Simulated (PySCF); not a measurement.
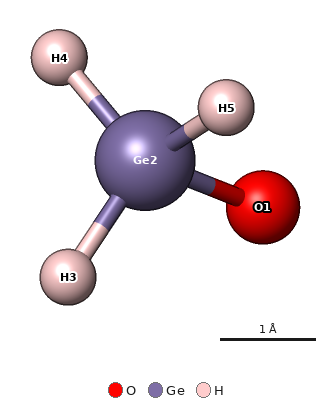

Figure 1. The structure (ball-and-stick view, seen at a tilt; atoms are numbered from 1 in the order of the input). Sticks mark near contacts. Bond lengths as drawn: Ge–H 1.54 Å and Ge–O 1.79 Å.

GeH3O (charge +1): single-point calculation

GeH3O, charge +1, computed with MP2/aug-cc-pVDZ, RHF (PySCF 2.14.0).

The geometry is that of the parent species in another charge or spin state. The geometry comes from this level: PBE0-D4/def2-TZVP.

The input (calc.py):
```python
from pyscf import gto, scf, mp

system = gto.M(
    atom='''
O     -2.728576     0.791039     1.468884
Ge     0.136627    -0.106392    -0.107525
H     -0.306514    -0.172343    -2.975752
H      1.035570    -2.679821     0.891006
H      1.957189     2.028432     0.645152
''',
    charge=1,
    verbose=3,
    unit='bohr',
    basis='aug-cc-pvdz',
    max_memory=1860,
)

hf = scf.RHF(system)
hf.conv_tol = 0.001
hf.kernel()

pt = mp.MP2(hf, frozen=10).run()
etot = pt.e_tot
print('Final energy', etot)
```

Command:
```bash
OMP_NUM_THREADS=1 python calc.py
```

What the program printed:
```
converged SCF energy = -2151.42900757298
E(RMP2) = -2151.69688326286  E_corr = -0.267875689884759
E(SCS-RMP2) = -2151.70305018562  E_corr = -0.274042612639344
Final energy -2151.696883262861
```

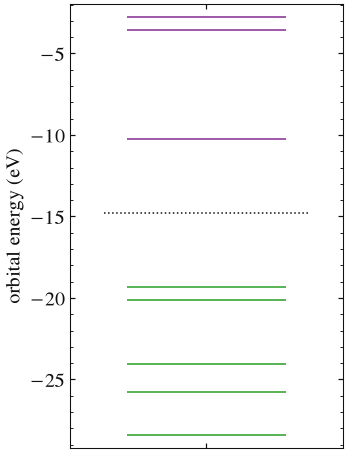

Figure 2. Orbital energies near the frontier (SCF reference); the dotted line parts filled from empty levels, and levels within 0.02 eV of each other stand side by side. Highest filled −19.31 eV, lowest empty −10.22 eV, 9.09 eV apart.

Summary:

- outcome: converged
- total energy: −2151.696883 hartree
- SCF energy: −2151.429008 hartree
- correlation energy: −0.267876 hartree
- basis functions: 86
- HOMO of the SCF reference: −19.31 eV
- LUMO of the SCF reference: −10.22 eV
- hardware: 1 thread of Intel Xeon (Sapphire Rapids), 16 GiB of memory available, shared host
- wall time: 2 s
- peak memory: 0.19 GiB

Remarks:

The record of the run, not the program, notes: dipole of an ion depends on the origin.
